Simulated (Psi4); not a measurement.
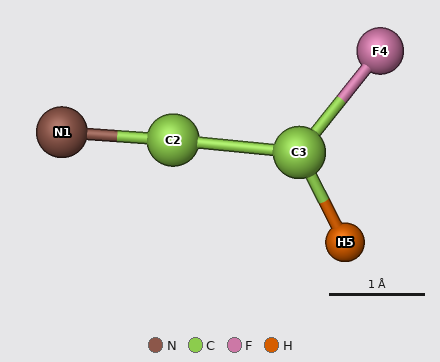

*The structure (ball-and-stick view, seen on its broad side; atoms are numbered from 1 in the order of the input).*

Bond lengths as drawn: C–C 1.36 Å, C–F 1.45 Å, C–H 1.10 Å and C–N 1.17 Å.

C₂HFN (charge −1): single-point calculation

C₂HFN, charge −1, SMILES N#C[CH-]F, computed with FNO-QCISD(T)/def2-SVP, RHF (Psi4 1.11).

The geometry comes from this level: GFN2-xTB.

## The input (job.in)
```
memory 1600 MB

molecule {
  -1 1
  N     -0.653610    -1.093230     1.547250
  C     -0.266930    -0.468610     0.631480
  C      0.333310     0.396590    -0.232200
  F     -0.551190     1.159840    -1.083500
  H      1.138420     0.005420    -0.863030
}

set basis def2-SVP
set reference rhf
set scf_type disk_df
set occ_tolerance 3e-05

energy('fno-qcisd(t)')
print_variables()
```

Launch command:
```bash
psi4 job.in job.out -n 1
```

## What the program printed
```
Psi4 1.11 release

   => Loading Basis Set <=

    Name: DEF2-SVP
    Role: ORBITAL
    Keyword: BASIS

         ---------------------------------------------------------
                                   SCF
                              RHF Reference
                        1 Threads,   1525 MiB Core
         ---------------------------------------------------------

  ==> Geometry <==

    Molecular point group: c1
    Full point group: C1

    Geometry (in Angstrom), charge = -1, multiplicity = 1:

       Center              X                  Y                   Z               Mass
    ------------   -----------------  -----------------  -----------------  -----------------
         N           -0.348824557049    -1.194381875985     1.461004122196    14.003074004430
         C            0.037855442951    -0.569761875985     0.545234122196    12.000000000000
         C            0.638095442951     0.295438124015    -0.318445877804    12.000000000000
         F           -0.246404557049     1.058688124015    -1.169745877804    18.998403162730
         H            1.443205442951    -0.095731875985    -0.949275877804     1.007825032230

  Running in c1 symmetry.

  Rotational constants: A =      1.66300  B =      0.15618  C =      0.14378 [cm^-1]
  Rotational constants: A =  49855.61414  B =   4682.04940  C =   4310.52367 [MHz]
  Nuclear repulsion =   90.997173876442218

  Charge       = -1
  Multiplicity = 1
  Electrons    = 30
  Nalpha       = 15
  Nbeta        = 15

  ==> Algorithm <==

  SCF Algorithm Type is DISK_DF.
  DIIS enabled.
  MOM disabled.
  Fractional occupation disabled.
  Guess Type is SAD.
  Energy threshold   = 1.00e-08
  Density threshold  = 1.00e-08
  Integral threshold = 1.00e-12

  ==> Primary Basis <==

  Basis Set: DEF2-SVP
    Blend: DEF2-SVP
    Number of shells: 27
    Number of basis functions: 61
    Number of Cartesian functions: 65
    Spherical Harmonics?: true
    Max angular momentum: 2

   => Loading Basis Set <=

    Name: (DEF2-SVP AUX)
    Role: JKFIT
    Keyword: DF_BASIS_SCF

  ==> Integral Setup <==

  ==> DiskDFJK: Density-Fitted J/K Matrices <==

    J tasked:                  Yes
    K tasked:                  Yes
    wK tasked:                  No
    Integrals threads:           1
    Memory [MiB]:             1144
    Algorithm:                Core
    Integral Cache:           NONE
    Schwarz Cutoff:          1E-12
    Fitting Condition:       1E-10

   => Auxiliary Basis Set <=

  Basis Set: (DEF2-SVP AUX)
    Blend: DEF2-UNIVERSAL-JKFIT
    Number of shells: 106
    Number of basis functions: 322
    Number of Cartesian functions: 384
    Spherical Harmonics?: true
    Max angular momentum: 4

  Minimum eigenvalue in the overlap matrix is 1.3698184705E-03.
  Reciprocal condition number of the overlap matrix is 3.1655627474E-04.
    Using symmetric orthogonalization.

  ==> Pre-Iterations <==

  SCF Guess: Superposition of Atomic Densities via on-the-fly atomic UHF (no occupation information).

   -------------------------
    Irrep   Nso     Nmo
   -------------------------
     A         61      61
   -------------------------
    Total      61      61
   -------------------------

  ==> Iterations <==

                           Total Energy        Delta E     RMS |[F,P]|

   @DF-RHF iter SAD:  -228.77119345498201   -2.28771e+02   0.00000e+00
   @DF-RHF iter   1:  -229.85111713891666   -1.07992e+00   6.93989e-03 ADIIS/DIIS
   @DF-RHF iter   2:  -229.91158055217358   -6.04634e-02   4.75463e-03 ADIIS/DIIS
   @DF-RHF iter   3:  -229.94691629926837   -3.53357e-02   9.95425e-04 ADIIS/DIIS
   @DF-RHF iter   4:  -229.94914354051539   -2.22724e-03   2.90645e-04 ADIIS/DIIS
   @DF-RHF iter   5:  -229.94946902233485   -3.25482e-04   7.70060e-05 DIIS
   @DF-RHF iter   6:  -229.94949913852352   -3.01162e-05   3.35415e-05 DIIS
   @DF-RHF iter   7:  -229.94950454427001   -5.40575e-06   1.26145e-05 DIIS
   @DF-RHF iter   8:  -229.94950568152916   -1.13726e-06   5.16170e-06 DIIS
   @DF-RHF iter   9:  -229.94950598630120   -3.04772e-07   2.37305e-06 DIIS
   @DF-RHF iter  10:  -229.94950604033039   -5.40292e-08   9.79577e-07 DIIS
   @DF-RHF iter  11:  -229.94950605329760   -1.29672e-08   3.32192e-07 DIIS
   @DF-RHF iter  12:  -229.94950605465985   -1.36225e-09   1.49556e-07 DIIS
   @DF-RHF iter  13:  -229.94950605497934   -3.19488e-10   5.61505e-08 DIIS
   @DF-RHF iter  14:  -229.94950605502521   -4.58726e-11   2.09433e-08 DIIS
   @DF-RHF iter  15:  -229.94950605503092   -5.71276e-12   7.08463e-09 DIIS
  Energy and wave function converged.

  ==> Post-Iterations <==

    Orbital Energies [Eh]
    ---------------------

    Doubly Occupied:

       1A    -26.037601     2A    -15.323767     3A    -11.051136
       4A    -11.045892     5A     -1.312639     6A     -0.964601
       7A     -0.737536     8A     -0.497011     9A     -0.449974
      10A     -0.427580    11A     -0.355298    12A     -0.322945
      13A     -0.280534    14A     -0.234416    15A     -0.074445

    Virtual:

      16A      0.383174    17A      0.412901    18A      0.461984
      19A      0.558738    20A      0.632812    21A      0.720111
      22A      0.879521    23A      0.912235    24A      0.949376
      25A      0.986574    26A      1.029030    27A      1.069660
      28A      1.090121    29A      1.106177    30A      1.197665
      31A      1.346829    32A      1.357732    33A      1.455471
      34A      1.612860    35A      1.647915    36A      1.716309
      37A      1.831203    38A      1.918999    39A      1.983279
      40A      2.065869    41A      2.115787    42A      2.160182
      43A      2.190484    44A      2.392826    45A      2.441066
      46A      2.607767    47A      2.665176    48A      2.702830
      49A      2.840780    50A      2.847435    51A      2.889066
      52A      3.326100    53A      3.508138    54A      3.560914
      55A      3.653456    56A      3.739335    57A      3.753808
      58A      3.899779    59A      3.984064    60A      4.122775
      61A      4.359654

    Final Occupation by Irrep:
              A
    DOCC [    15 ]
    NA   [    15 ]
    NB   [    15 ]

  @DF-RHF Final Energy:  -229.94950605503092

   => Energetics <=

    Nuclear Repulsion Energy =             90.9971738764422184
    One-Electron Energy =                -503.6626110868730279
    Two-Electron Energy =                 182.7159311553998862
    Total Energy =                       -229.9495060550309233

Computation Completed

Properties will be evaluated at   0.000000,   0.000000,   0.000000 [a0]

Properties computed using the SCF density matrix

 Multipole Moments:

 ------------------------------------------------------------------------------------
     Multipole            Electronic (a.u.)      Nuclear  (a.u.)        Total (a.u.)
 ------------------------------------------------------------------------------------

 L = 1.  Multiply by 2.5417464519 to convert [e a0] to [Debye]
 Dipole X            :         -1.4358120            1.5864210            0.1506090
 Dipole Y            :          1.2458463           -1.0849946            0.1608517
 Dipole Z            :         -1.1331661            0.2093241           -0.9238420
 Magnitude           :                                                    0.9497581

 ------------------------------------------------------------------------------------

	total time  =          1 seconds =       0.02 minutes
 MINTS: Wrapper to libmints.

   Calculation information:
      Number of threads:                 1
      Number of atoms:                   5
      Number of AO shells:              27
      Number of SO shells:              27
      Number of primitives:             53
      Number of atomic orbitals:        65
      Number of basis functions:        61

      Number of irreps:                  1
      Integral cutoff                 1.00e-12
      Number of functions per irrep: [  61 ]

 OEINTS: Overlap, kinetic, potential, dipole, and quadrupole integrals
         stored in file 35.

      Computing two-electron integrals...done
      Computed 1680122 non-zero two-electron integrals.
        Stored in file 33.

        *******************************************************
        *                                                     *
        *               Frozen Natural Orbitals               *
        *                                                     *
        *******************************************************

        ==> Transform (OV|OV) integrals <==

	Presorting SO-basis two-electron integrals.
	Sorting File: SO Ints (nn|nn) nbuckets = 1
	Constructing frozen core operators
	Starting first half-transformation.
	Sorting half-transformed integrals.
	First half integral transformation complete.
	Starting second half-transformation.
	Two-electron integral transformation complete.

        ==> Build MP2 amplitudes, OPDM, and NOs <==

        OS MP2 correlation energy:            -0.443760901910
        SS MP2 correlation energy:            -0.162297735987
        MP2 correlation energy:               -0.606058637897
      * MP2 total energy:                   -230.555564692928

        Cutoff for significant NO occupancy: 3.000e-05

        No. virtuals per irrep (original):  [  46 ]
        No. virtuals per irrep (truncated): [  46 ]

        Retaining 46 of 46 virtual orbitals.

	total time  =          0 seconds =       0.00 minutes

        ==> Transform all two-electron integrals <==

	Presorting SO-basis two-electron integrals.
	Sorting File: SO Ints (nn|nn) nbuckets = 1
	Constructing frozen core operators
	Starting first half-transformation.
	Sorting half-transformed integrals.
	First half integral transformation complete.
	Starting second half-transformation.
	Two-electron integral transformation complete.

	total time  =          1 seconds =       0.02 minutes

        **********************************************************
        *                                                        *
        *                   CCSD Integral Sort                   *
        *                                                        *
        **********************************************************

        CC integral sort will use                     53.49 mb

        Number of (ab|cd) temporary files:                2
        Number of (ab|ci) temporary files:                3
        Starting temporary file number:                 270

        Initial sort........done.

        Sort (IJ|KL)........done.
        Sort (IJ|KA) 1/2....done.
        Sort (IJ|KA) 2/2....done.
        Sort (IA|JB)........done.
        Sort (IJ|AB)........done.
        Sort (IA|BC) 1/3....done.
        Sort (IA|BC) 2/3....done.
        Sort (IA|BC) 3/3....done.
        Sort (AB|CD) 1/2....done.
        Sort (AB|CD) 2/2....done.

	total time  =          0 seconds =       0.00 minutes

        *****************************************************
        *                                                   *
        *                       QCISD                       *
        *                                                   *
        *****************************************************

  ==> Input parameters <==

        Freeze core orbitals?                  no
        Use frozen natural orbitals?          yes
        r_convergence:                  1.000e-07
        e_convergence:                  1.000e-06
        Number of DIIS vectors:                 8
        Number of frozen core orbitals:         0
        Number of active occupied orbitals:    15
        Number of active virtual orbitals:     46
        Number of frozen virtual orbitals:      0

  ==> Memory <==

        available memory =                           1525.88 mb
        minimum memory requirements for QCISD =        10.95 mb
        (T) algorithm:                                  8.58 mb (low-memory)
        memory requirements for QCISD(T) =              8.58 mb

  ==> Define tiling <==

        v(ab,cd) diagrams will be evaluated in   1 blocks.
        v(ab,ci) diagrams will be evaluated in   1 blocks over ov2.
        v(ab,ci) diagrams will be evaluated in   1 blocks over ov.

  Allocate cpu memory (    22.09 mb).....done.
  Initialize cpu memory..................done.

  ==> MP4(SDQ) <==

        1st-order doubles amplitudes...............done.
        MP2 energy.................................done.
        MP3 energy.................................done.
        2nd-order singles and doubles amplitudes...done.
        MP4(SD)....................................done.
        MP4(Q).....................................done.

  Begin singles and doubles quadratic ci iterations

   Iter  DIIS          Energy       d(Energy)          |d(T)|     time
      0   0 1   -0.6204664194   -0.6204664194    0.0233481905        0
      1   1 1   -0.6206599740   -0.0001935546    0.0110098842        0
      2   2 1   -0.6224704331   -0.0018104591    0.0055012670        0
      3   3 1   -0.6232267542   -0.0007563211    0.0030187665        0
      4   4 1   -0.6231199226    0.0001068317    0.0006090007        0
      5   5 1   -0.6230915453    0.0000283773    0.0003306556        0
      6   6 1   -0.6231007404   -0.0000091951    0.0001158559        0
      7   7 1   -0.6231003361    0.0000004043    0.0000692916        0
      8   8 1   -0.6230997336    0.0000006025    0.0000362253        1
      9   8 2   -0.6231007083   -0.0000009748    0.0000189836        0
     10   8 3   -0.6230996583    0.0000010501    0.0000092810        0
     11   8 4   -0.6231000296   -0.0000003713    0.0000039645        0
     12   8 5   -0.6230999694    0.0000000602    0.0000015894        0
     13   8 6   -0.6230999397    0.0000000297    0.0000007191        0
     14   8 7   -0.6230999414   -0.0000000017    0.0000002896        0
     15   8 8   -0.6230999376    0.0000000038    0.0000001282        0
     16   8 1   -0.6230999363    0.0000000013    0.0000000576        1

  QCISD iterations converged!

        T1 diagnostic:                         0.013306772262
        D1 diagnostic:                         0.050119738739

        OS MP2 FNO correction:                 0.000000000000
        SS MP2 FNO correction:                -0.000000000000
        MP2 FNO correction:                    0.000000000000

        OS MP2 correlation energy:            -0.443760901910
        SS MP2 correlation energy:            -0.162297735987
        MP2 correlation energy:               -0.606058637897
      * MP2 total energy:                   -230.555564692928

        OS MP2.5 correlation energy:          -0.454496897144
        SS MP2.5 correlation energy:          -0.154114058477
        MP2.5 correlation energy:             -0.608610955621
      * MP2.5 total energy:                 -230.558117010652

        OS MP3 correlation energy:            -0.465232892378
        SS MP3 correlation energy:            -0.145930380968
        MP3 correlation energy:               -0.611163273346
      * MP3 total energy:                   -230.560669328377

        OS MP4(SDQ) correlation energy:       -0.477700816046
        SS MP4(SDQ) correlation energy:       -0.138088949864
        MP4(SDQ) correlation energy:          -0.622726298202
      * MP4(SDQ) total energy:              -230.572232353233

        OS QCISD correlation energy:          -0.480350241407
        SS QCISD correlation energy:          -0.142749694886
        QCISD correlation energy:             -0.623099936293
      * QCISD total energy:                 -230.572605991324

  Total time for QCISD iterations:       1.38 s (user)
                                         0.44 s (system)
                                            2 s (total)

  Time per iteration:                    0.08 s (user)
                                         0.03 s (system)
                                         0.12 s (total)

	total time  =          3 seconds =       0.05 minutes

        ==> Resort (ov|vv) integrals for low-memory (T) computation <==

        *******************************************************
        *                                                     *
        *                     QCISD(T)                        *
        *                                                     *
        *******************************************************

        Using low-memory algorithm.

        num_threads:                      1
        available memory:        1525.88 mb
        memory requirements:        8.58 mb

        Number of abc combinations: 17296

        Computing (T) correction...

        % complete  total time
              10.0         0 s
              20.0         0 s
              30.0         0 s
              40.0         0 s
              50.0         0 s
              60.0         0 s
              70.0         1 s
              80.0         1 s
              90.0         1 s

        (T) energy                             -0.019207290458

        QCISD(T) correlation energy            -0.642307226751
      * QCISD(T) total energy                -230.591813281782

	total time  =          1 seconds =       0.02 minutes

  Variable Map:
  ----------------------------------------------------------------------------
  "CC D1 DIAGNOSTIC"                       =>       0.050119738739
  "CC T1 DIAGNOSTIC"                       =>       0.013306772262
  "CURRENT CORRELATION ENERGY"             =>      -0.642307226751
  "CURRENT ENERGY"                         =>    -230.591813281782
  "CURRENT REFERENCE ENERGY"               =>    -229.949506055031
  "DD SOLVATION ENERGY"                    =>       0.000000000000
  "HF KINETIC ENERGY"                      =>     229.369056481906
  "HF POTENTIAL ENERGY"                    =>    -459.318562536937
  "HF TOTAL ENERGY"                        =>    -229.949506055031
  "HF VIRIAL RATIO"                        =>       2.002530635919
  "MP2 CORRELATION ENERGY"                 =>      -0.606058637897
  "MP2 DOUBLES ENERGY"                     =>      -0.606058637897
  "MP2 OPPOSITE-SPIN CORRELATION ENERGY"   =>      -0.443760901910
  "MP2 SAME-SPIN CORRELATION ENERGY"       =>      -0.162297735987
  "MP2 SINGLES ENERGY"                     =>       0.000000000000
  "MP2 TOTAL ENERGY"                       =>    -230.555564692928
  "MP2.5 CORRELATION ENERGY"               =>      -0.608610955621
  "MP2.5 DOUBLES ENERGY"                   =>      -0.608610955621
  "MP2.5 OPPOSITE-SPIN CORRELATION ENERGY" =>      -0.454496897144
  "MP2.5 SAME-SPIN CORRELATION ENERGY"     =>      -0.154114058477
  "MP2.5 SINGLES ENERGY"                   =>       0.000000000000
  "MP2.5 TOTAL ENERGY"                     =>    -230.558117010652
  "MP3 CORRELATION ENERGY"                 =>      -0.611163273346
  "MP3 DOUBLES ENERGY"                     =>      -0.611163273346
  "MP3 OPPOSITE-SPIN CORRELATION ENERGY"   =>      -0.465232892378
  "MP3 SAME-SPIN CORRELATION ENERGY"       =>      -0.145930380968
  "MP3 SINGLES ENERGY"                     =>       0.000000000000
  "MP3 TOTAL ENERGY"                       =>    -230.560669328377
  "MP4(SDQ) CORRELATION ENERGY"            =>      -0.622726298202
  "MP4(SDQ) TOTAL ENERGY"                  =>    -230.572232353233
  "NUCLEAR REPULSION ENERGY"               =>      90.997173876442
  "ONE-ELECTRON ENERGY"                    =>    -503.662611086873
  "PCM POLARIZATION ENERGY"                =>       0.000000000000
  "PE ENERGY"                              =>       0.000000000000
  "QCISD CORRELATION ENERGY"               =>      -0.623099936293
  "QCISD OPPOSITE-SPIN CORRELATION ENERGY" =>      -0.480350241407
  "QCISD SAME-SPIN CORRELATION ENERGY"     =>      -0.142749694886
  "QCISD TOTAL ENERGY"                     =>    -230.572605991324
  "QCISD(T) CORRECTION ENERGY"             =>      -0.019207290458
  "QCISD(T) CORRELATION ENERGY"            =>      -0.642307226751
  "QCISD(T) TOTAL ENERGY"                  =>    -230.591813281782
  "SCF ITERATION ENERGY"                   =>    -229.949506055031
  "SCF ITERATIONS"                         =>      15.000000000000
  "SCF TOTAL ENERGY"                       =>    -229.949506055031
  "TWO-ELECTRON ENERGY"                    =>     182.715931155400

  Array Variable Map:
  ----------------------------------------------------------------------------
  "CURRENT DIPOLE"                         =>       0.150609020919 ... -0.923842035449 1 by 3
  "SCF DIPOLE"                             =>       0.150609020919 ... -0.923842035449 1 by 3
  "SCF TOTAL ENERGIES"                     =>    -228.771193454982 ... -229.949506055031 1 by 16

    Psi4 run time: 0:00:05.66
```

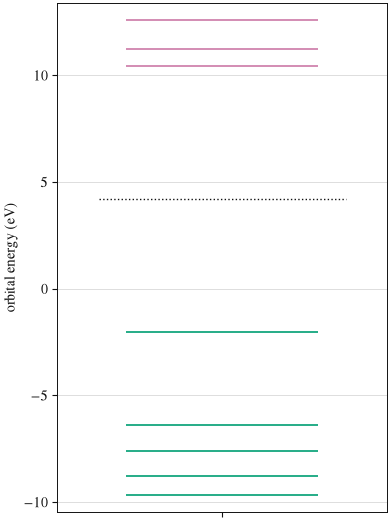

*Orbital energies near the frontier (SCF reference); the dotted line parts filled from empty levels, and levels within 0.02 eV of each other stand side by side.*

Highest filled −2.03 eV, lowest empty 10.43 eV, 12.46 eV apart.

## Results in brief

| quantity | value |
| --- | --- |
| outcome | converged |
| total energy | −230.591813 hartree |
| SCF energy | −229.949506 hartree |
| MP2 energy | −230.555565 hartree |
| correlation energy | −0.642307 hartree |
| basis functions | 61 |
| T1 diagnostic | 0.013 |
| HOMO of the SCF reference | −2.03 eV |
| LUMO of the SCF reference | 10.43 eV |
| hardware | 1 thread of INTEL XEON PLATINUM @ 2.30GHz (Emerald Rapids), 24 GiB of memory available, shared host |
| wall time | 6.6 s |
| peak memory | 0.32 GiB |
